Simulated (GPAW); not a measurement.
## O/Ag(111) in an electric field

Wanted: the out-of-plane polarisability of O/Ag(111).

Program: GPAW 26.7.0. Level of theory: GPAW, PAW setups; slab in vacuum, relaxation, in the first sound run; inputs show where later runs differ. Results are calculated unless marked as measured.

### 1. The starting structure

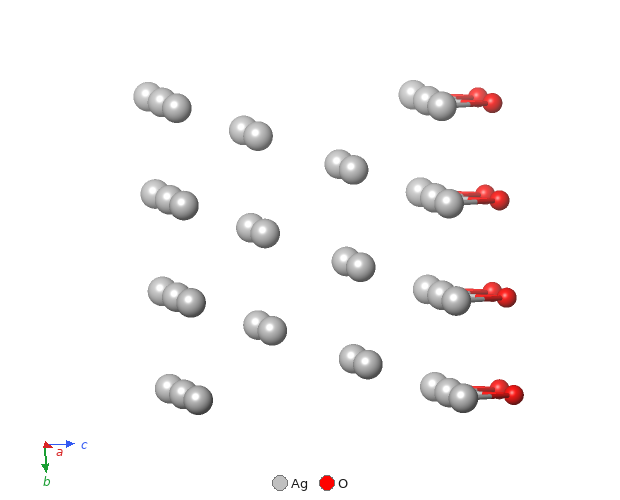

Start, viewed from the side, with the c axis across the page; silver light grey, oxygen red. 2×3×1 cells are drawn. Some periodic images of atoms are drawn too.

The cell holds 5 atoms: 4 Ag and 1 O. Cell: a = 2.892 Å, b = 2.892 Å, c = 26.621 Å, α = 90.0°, β = 90.0°, γ = 60.0°. Vacuum lies along c.

### 2. Relaxation

Forces are removed first; all later runs use this geometry. The lowest 2 atoms are held at bulk positions and keep their forces.

The input, run.py:

```python
import json
import numpy as np
from ase import Atoms
from ase.constraints import FixAtoms
from ase.optimize import BFGS
from gpaw import GPAW, PW

slab = Atoms(
    ['Ag', 'Ag', 'Ag', 'Ag', 'O'],
    positions=[
        [0.00000, 0.00000, 9.00000],
        [1.44603, 0.83487, 11.36136],
        [2.89207, 1.66974, 13.72273],
        [0.00000, 0.00000, 16.08409],
        [1.44603, 0.00000, 17.62067]],
    cell=[[2.89207, 0.0, 0.0], [1.44603, 2.5046, 0.0], [0.0, 0.0, 26.62067]],
    pbc=[True, True, False])

slab.calc = GPAW(mode=PW(500), xc='PBE', kpts={'size': (12, 12, 1), 'gamma': True},
                 occupations={'name': 'fermi-dirac', 'width': 0.1}, nbands='160%',
                 convergence={'density': 1e-05}, maxiter=200,
                 poissonsolver={'dipolelayer': 'xy'},
                 symmetry={'tolerance': 1e-3, 'extra_ids': [1, 1, 0, 0, 0]}, txt='slab.txt')
result = {}
slab.set_constraint(FixAtoms([0, 1]))
path = []
opt = BFGS(slab, maxstep=0.2)
opt.attach(lambda: path.append((slab.get_potential_energy(), slab.positions.tolist(), slab.get_forces().tolist())))
result['relaxed'] = bool(opt.run(fmax=0.03, steps=40))
result['path'] = path
energy = slab.get_potential_energy()
fermi = slab.calc.get_fermi_level()
v = slab.calc.get_electrostatic_potential().mean((0, 1)) - fermi
n = slab.calc.get_pseudo_density().mean((0, 1))
L = slab.cell[2, 2]
z = np.arange(len(v)) * L / len(v)
low, high = slab.positions[:, 2].min(), slab.positions[:, 2].max()
below, above = np.interp([low - 6.8, high + 6.8], z, v)
slopes = [np.interp(x, z, np.gradient(v, z)) for x in (low - 6.8, high + 6.8)]
eps = np.array([[slab.calc.get_eigenvalues(k, s) for k in range(len(slab.calc.get_ibz_k_points()))]
                for s in range(slab.calc.get_number_of_spins())]) - fermi
top, bottom = eps[eps < 0].max(), eps[eps > 0].min()
dipole = slab.get_dipole_moment()[2]
print(f'energy {energy:.4f} eV, Fermi level {fermi:.4f} eV, dipole {dipole:.5f} e A')
print(f'potential 6.8 A off the faces, from the Fermi level: lower {below:.4f} eV, upper {above:.4f} eV')
print(f'slope of the potential there: lower {slopes[0]:.5f}, upper {slopes[1]:.5f} eV/A')
print(f'nearest levels on the mesh: {top:.4f} and {bottom:.4f} eV')
print('magnetic moment', round(slab.get_magnetic_moment(), 3))
result.update(energy=energy, fermi=fermi, dipole=dipole, below=below, above=above, slopes=slopes, edges=[top, bottom],
              z=z.tolist(), v=v.tolist(), n=n.tolist(), positions=slab.positions.tolist(),
              forces=slab.get_forces(apply_constraint=False).tolist(), moments=slab.get_magnetic_moments().tolist())
json.dump(result, open('result.json', 'w'))
```

Launch:

```bash
$ OMP_NUM_THREADS=1 OPENBLAS_NUM_THREADS=1 python run.py
```

Log:

```text
Step          Energy          fmax
BFGS:    0      -14.258699        0.990184
BFGS:    1      -14.281237        0.818646
BFGS:    2      -14.319940        0.396735
BFGS:    3      -14.324853        0.161380
BFGS:    4      -14.325665        0.154439
BFGS:    5      -14.326938        0.129455
BFGS:    6      -14.328251        0.136498
BFGS:    7      -14.329558        0.092610
BFGS:    8      -14.329940        0.083198
BFGS:    9      -14.330472        0.106021
BFGS:   10      -14.331662        0.167241
BFGS:   11      -14.335260        0.413983
BFGS:   12      -14.339716        0.506292
BFGS:   13      -14.354575        0.771151
BFGS:   14      -14.369846        0.576149
BFGS:   15      -14.392042        0.197846
[...]
BFGS:   19      -14.399809        0.161290
BFGS:   20      -14.408186        0.238428
BFGS:   21      -14.419917        0.334077
BFGS:   22      -14.434676        0.324294
BFGS:   23      -14.439500        0.135845
BFGS:   24      -14.439848        0.100123
BFGS:   25      -14.441022        0.033902
BFGS:   26      -14.441075        0.027636
energy -14.3560 eV, Fermi level -0.8888 eV, dipole -0.15583 e A
potential 6.8 A off the faces, from the Fermi level: lower 4.4521 eV, upper 8.3171 eV
slope of the potential there: lower -0.00121, upper -0.00015 eV/A
nearest levels on the mesh: -0.0017 and 0.0107 eV
magnetic moment 0.0
```

The job ended after 2.4 h (1 thread of Arm Neoverse V1, shared host; peak memory 0.44 GiB).

Relaxation path (22 of 27):

```csv
step,energy less that of the first step (eV),largest force (eV/Å)
1,0.0000,0.9902
2,-0.0241,0.8186
3,-0.0708,0.3967
5,-0.0748,0.1544
6,-0.0766,0.1295
7,-0.0781,0.1365
8,-0.0793,0.0926
10,-0.0796,0.1060
11,-0.0802,0.1672
12,-0.0810,0.4140
13,-0.0833,0.5063
15,-0.0953,0.5761
16,-0.1143,0.1978
17,-0.1194,0.1705
18,-0.1177,0.1611
20,-0.1240,0.1613
21,-0.1339,0.2384
22,-0.1448,0.3341
23,-0.1557,0.3243
25,-0.1608,0.1001
26,-0.1616,0.0339
27,-0.1616,0.0276
```

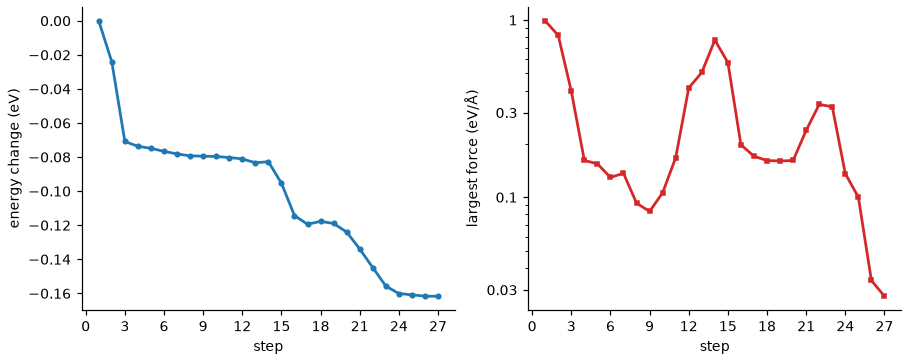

Energy and largest force along the relaxation.

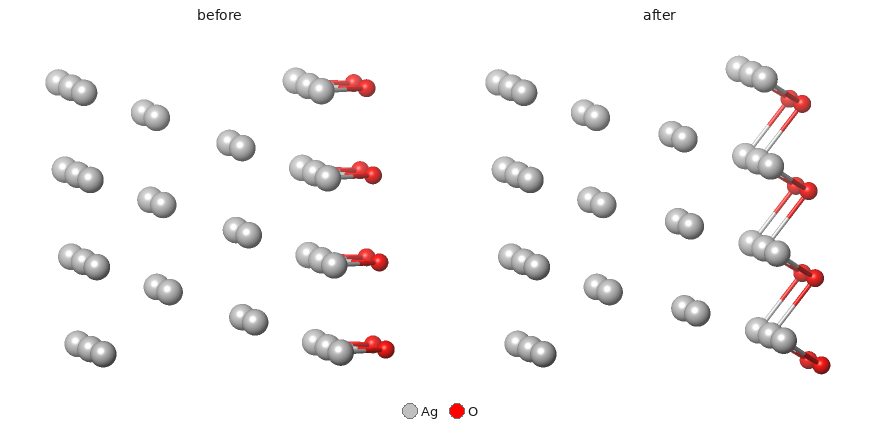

Before and after, at one scale.

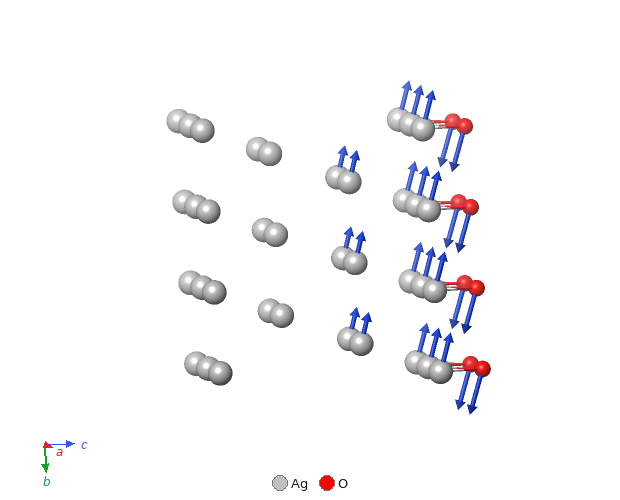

Displacements in the relaxation, exaggerated; the longest in the cell stands for 0.48 Å. 2×3×1 cells are drawn. Some periodic images of atoms are drawn too.

The atoms that moved most (Å):

```csv
atom,dx,dy,dz,length
O5,0.000,0.465,-0.129,0.483
Ag4,0.000,-0.351,0.090,0.363
Ag3,0.000,-0.262,0.062,0.269
```

Final coordinates:

```
Ag O
1.0
     2.89207    0.00000    0.00000
     1.44603    2.50460    0.00000
     0.00000    0.00000   26.62067
Ag O
4 1
Direct
  0.00000 0.00000 0.33808
  0.33333 0.33333 0.42679
  0.71893 0.56214 0.51783
  0.07009 0.85981 0.60759
  0.40718 0.18563 0.65706
```

This step gave:

```yaml
dipole_along_the_normal: -0.1558 e·Å
levels_nearest_the_fermi_level_on_the_mesh: -0.001711, 0.01066 eV from the Fermi level
upper_work_function: 8.317 eV
lower_work_function: 4.452 eV
```

The electrostatic potential energy of an electron (without an applied field's), less the Fermi level, planar mean oscillates, so the rows of the table below give means over windows of 2.5 Å about each position, cut where the curve ends. Its maxima inside the range that stand out by 2 % of the span (Å: eV): 10.2: 0.749, 12.5: 1.12, 15.0: 0.989, 17.0: -3.23, 21.3: 8.32. Its minima: 9.0: -20.6, 11.3: -20.7, 13.8: -20.8, 16.2: -20.8, 17.5: -8.93.

Table of electrostatic potential energy of an electron (without an applied field's), less the Fermi level, planar mean by z; means over each step:

```csv
z (Å),"electrostatic potential energy of an electron (without an applied field's), less the Fermi level, planar mean (eV)"
0.0,4.75
2.5,4.45
5.0,4.44
7.5,0.677
10.0,-8.76
12.5,-8.27
15.0,-8.60
17.5,-2.87
20.0,8.29
22.5,8.32
25.0,8.31
```

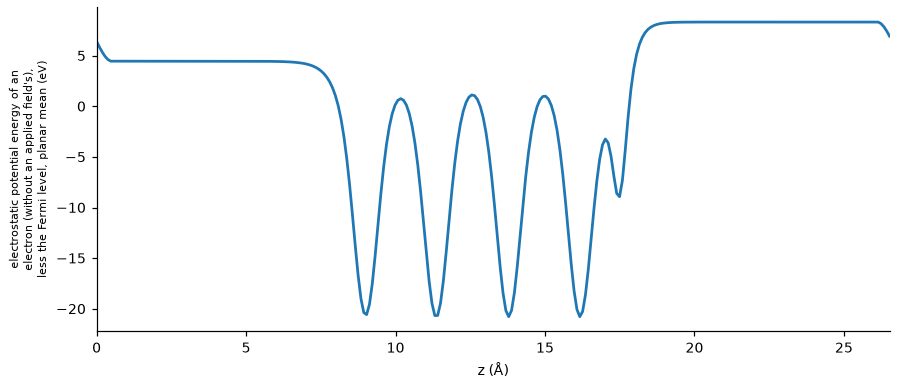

Electrostatic potential energy of an electron (without an applied field's), less the Fermi level, planar mean against z.

The pseudo valence density, planar mean oscillates, so the rows of the table below give means over windows of 2.38 Å about each position, cut where the curve ends. Its maxima inside the range that stand out by 2 % of the span (Å: e/Å³): 8.9: 2.52, 11.4: 2.55, 13.7: 2.46, 16.2: 2.57, 17.5: 0.969. Its minima: 10.3: 0.197, 12.5: 0.178, 15.0: 0.190, 16.9: 0.620.

The pseudo valence density, planar mean by z; means over each step:

```csv
z (Å),"pseudo valence density, planar mean (e/Å³)"
3.57,6.1e-6
5.95,0.00231
8.33,0.878
10.71,0.988
13.09,0.974
15.47,0.983
17.85,0.467
20.23,7.1e-4
22.61,0
```

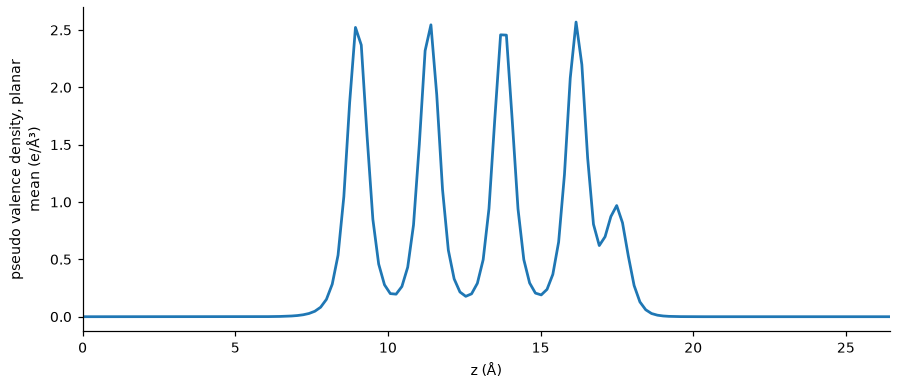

Pseudo valence density, planar mean, plotted against z.

The relaxation lowered the energy of the cell by 0.162 eV (energies extrapolated to zero smearing; the optimiser's log prints free energies). The largest force left on a free atom is 0.028 eV/Å.

### 3. The slab's potential

The work function is the vacuum plateau of the electrostatic potential less the Fermi level; a dipole layer lets the two faces have plateaus of their own.

This step: GPAW, PAW setups; slab in vacuum (GPAW 26.7.0).

Changes to run.py since step 2:

```diff
@@ -3,4 +3,2 @@
 from ase import Atoms
-from ase.constraints import FixAtoms
-from ase.optimize import BFGS
 from gpaw import GPAW, PW
@@ -12,5 +10,5 @@
         [1.44603, 0.83487, 11.36136],
-        [2.89207, 1.66974, 13.72273],
-        [0.00000, 0.00000, 16.08409],
-        [1.44603, 0.00000, 17.62067]],
+        [2.89207, 1.40793, 13.78511],
+        [0.00000, -0.35111, 16.17456],
+        [1.44603, 0.46494, 17.49134]],
     cell=[[2.89207, 0.0, 0.0], [1.44603, 2.5046, 0.0], [0.0, 0.0, 26.62067]],
@@ -22,10 +20,4 @@
                  poissonsolver={'dipolelayer': 'xy'},
-                 symmetry={'tolerance': 1e-3, 'extra_ids': [1, 1, 0, 0, 0]}, txt='slab.txt')
+                 symmetry={'tolerance': 1e-3}, txt='slab.txt')
 result = {}
-slab.set_constraint(FixAtoms([0, 1]))
-path = []
-opt = BFGS(slab, maxstep=0.2)
-opt.attach(lambda: path.append((slab.get_potential_energy(), slab.positions.tolist(), slab.get_forces().tolist())))
-result['relaxed'] = bool(opt.run(fmax=0.03, steps=40))
-result['path'] = path
 energy = slab.get_potential_energy()
```

Log:

```text
energy -14.3560 eV, Fermi level -0.8890 eV, dipole -0.15578 e A
potential 6.8 A off the faces, from the Fermi level: lower 4.4529 eV, upper 8.3168 eV
slope of the potential there: lower -0.00121, upper -0.00015 eV/A
nearest levels on the mesh: -0.0018 and 0.0106 eV
magnetic moment 0.0
```

Elapsed: 6.4 min, on 1 thread; peak memory 0.43 GiB.

Numbers from this step:

* levels nearest the Fermi level on the mesh: -0.001806, 0.01056 eV from the Fermi level
* lower work function: 4.453 eV

The electrostatic potential energy of an electron (without an applied field's), less the Fermi level, planar mean oscillates, so the rows of the table below give means over windows of 2 Å about each position, cut where the curve ends. Its maxima inside the range that stand out by 2 % of the span (Å: eV): 10.2: 0.749, 12.5: 1.12, 15.0: 0.989, 17.0: -3.23, 21.3: 8.32. Its minima: 9.0: -20.6, 11.3: -20.7, 13.8: -20.8, 16.2: -20.8, 17.5: -8.93.

The electrostatic potential energy of an electron (without an applied field's), less the Fermi level, planar mean by z; means over each step:

```csv
z (Å),"electrostatic potential energy of an electron (without an applied field's), less the Fermi level, planar mean (eV)"
0,4.82
2,4.45
4,4.45
6,4.40
8,-3.18
10,-6.42
12,-8.04
14,-9.58
16,-9.75
18,1.58
20,8.31
22,8.32
24,8.32
26,8.18
```

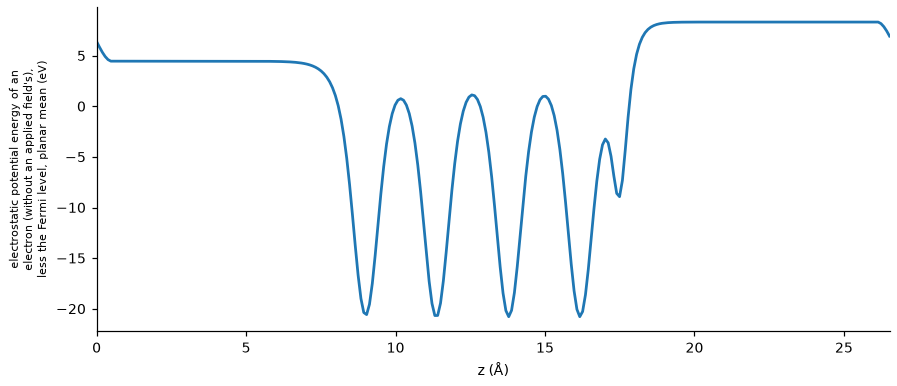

Electrostatic potential energy of an electron (without an applied field's), less the Fermi level, planar mean against z.

The pseudo valence density, planar mean oscillates, so the rows of the table below give means over windows of 2.38 Å about each position, cut where the curve ends. Its maxima inside the range that stand out by 2 % of the span (Å: e/Å³): 8.9: 2.52, 11.4: 2.55, 13.7: 2.46, 16.2: 2.57, 17.5: 0.969. Its minima: 10.3: 0.197, 12.5: 0.178, 15.0: 0.190, 16.9: 0.620.

Table of pseudo valence density, planar mean by z; means over each step:

```csv
z (Å),"pseudo valence density, planar mean (e/Å³)"
3.57,6.1e-6
5.95,0.00231
8.33,0.878
10.71,0.988
13.09,0.974
15.47,0.983
17.85,0.467
20.23,7.1e-4
22.61,0
```

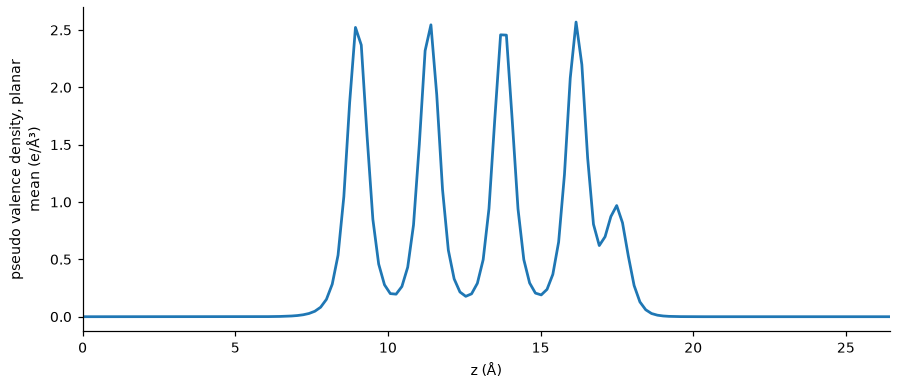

Pseudo valence density, planar mean, plotted against z.

Force by atom:

```csv
atom,x (eV/Å),y (eV/Å),z (eV/Å),size
Ag1,0.000,0.003,-0.167,0.167
Ag2,0.000,-0.073,0.166,0.181
Ag3,0.000,0.019,-0.002,0.020
Ag4,0.000,0.025,0.001,0.025
O5,0.000,0.027,-0.006,0.027
```

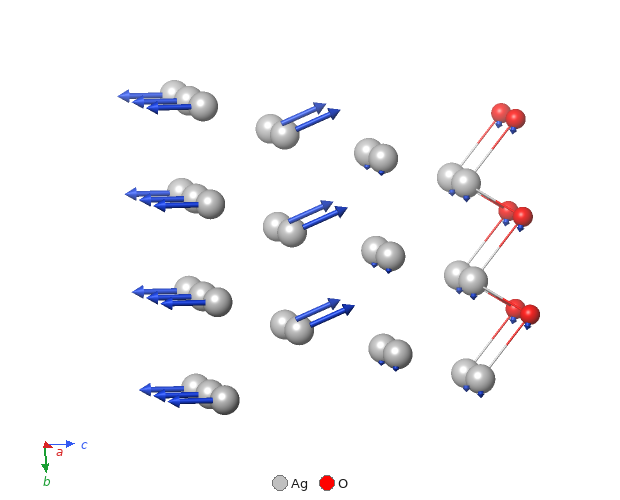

Force as arrows, the longest 0.181 eV/Å. 2×3×1 cells are drawn. Some periodic images of atoms are drawn too.

The potential is flat to 0.001 eV/Å where it is read, so the vacuum is wide enough.

### 4. In a field

A uniform field along the normal polarises the slab; the atoms stay fixed, so this is the electronic response alone.

Changes to run.py since step 3:

```diff
@@ -4,2 +4,3 @@
 from gpaw import GPAW, PW
+from gpaw.external import ConstantElectricField
 
@@ -20,2 +21,3 @@
                  poissonsolver={'dipolelayer': 'xy'},
+                 external=ConstantElectricField(-0.2, [0, 0, 1]),
                  symmetry={'tolerance': 1e-3}, txt='slab.txt')
```

Log:

```text
energy -14.3962 eV, Fermi level -0.8201 eV, dipole -0.24051 e A
potential 6.8 A off the faces, from the Fermi level: lower 3.2631 eV, upper 9.2749 eV
slope of the potential there: lower -0.00126, upper -0.00011 eV/A
nearest levels on the mesh: -0.0032 and 0.0089 eV
magnetic moment 0.0
```

Elapsed: 12 min, on 1 thread; peak memory 0.67 GiB.

Numbers from this step:

* dipole along the normal: -0.2405 e·Å
* levels nearest the Fermi level on the mesh: -0.003156, 0.008864 eV from the Fermi level
* potential below the slab, the applied field's own ramp left out: 3.263 eV from the Fermi level
* potential above the slab, the applied field's own ramp left out: 9.275 eV from the Fermi level

The electrostatic potential energy of an electron (without an applied field's), less the Fermi level, planar mean oscillates, so the rows of the table below give means over windows of 2.5 Å about each position, cut where the curve ends. Its maxima inside the range that stand out by 2 % of the span (Å: eV): 10.2: 0.121, 12.5: 0.968, 15.0: 1.33, 17.0: -2.49, 21.3: 9.28. Its minima: 9.0: -21.4, 11.3: -21.1, 13.8: -20.7, 16.2: -20.2, 17.5: -8.10.

Electrostatic potential energy of an electron (without an applied field's), less the Fermi level, planar mean against z; means over each step:

```csv
z (Å),"electrostatic potential energy of an electron (without an applied field's), less the Fermi level, planar mean (eV)"
0.0,3.72
2.5,3.26
5.0,3.25
7.5,-0.422
10.0,-9.42
12.5,-8.44
15.0,-8.26
17.5,-2.06
20.0,9.25
22.5,9.28
25.0,9.27
```

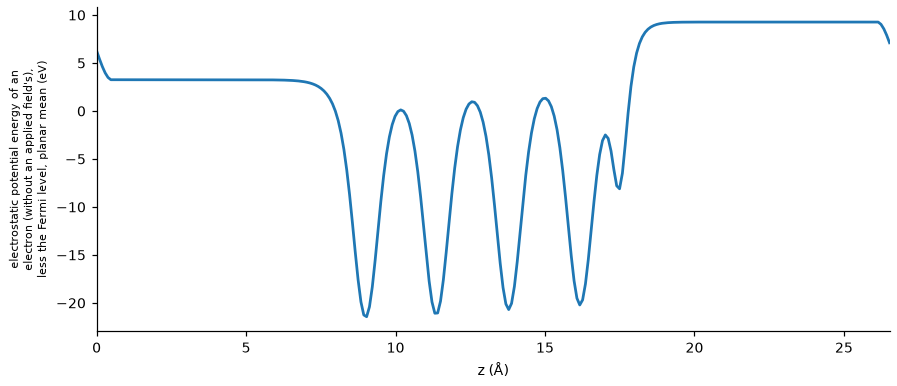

Electrostatic potential energy of an electron (without an applied field's), less the Fermi level, planar mean, plotted against z.

Force by atom:

```csv
atom,x (eV/Å),y (eV/Å),z (eV/Å),size
Ag1,0.000,0.003,-0.164,0.164
Ag2,0.000,-0.073,0.163,0.178
Ag3,0.000,0.019,-0.004,0.020
Ag4,-0.001,0.025,-0.025,0.036
O5,0.000,0.027,0.019,0.033
```

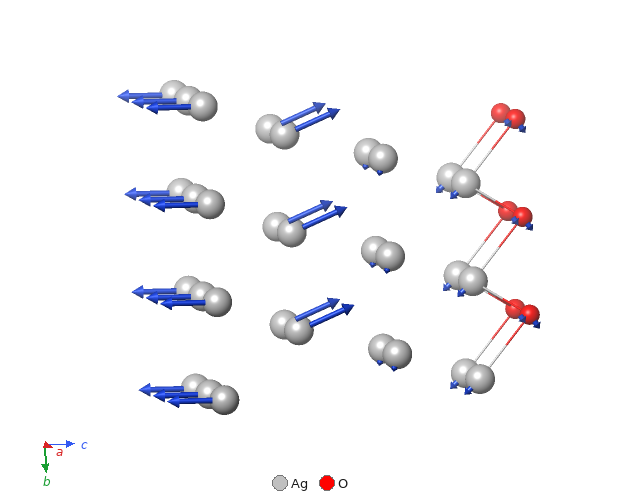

Force as arrows, the longest 0.178 eV/Å. 2×3×1 cells are drawn. Some periodic images of atoms are drawn too.

The dipole is now -0.241 e Å, against -0.16 in the run without a field.

(Part 1 of 2 ends here.)

[Logs are printed without paths, hosts, clocks, repeated set-up lines and the standing remarks that a program may print on its own settings, such as how far it seeks lower states.]

[Hosts, paths, dates, database ids (printed as entryN), source tags and the programs' standing remarks are cut or masked in the printed files.]
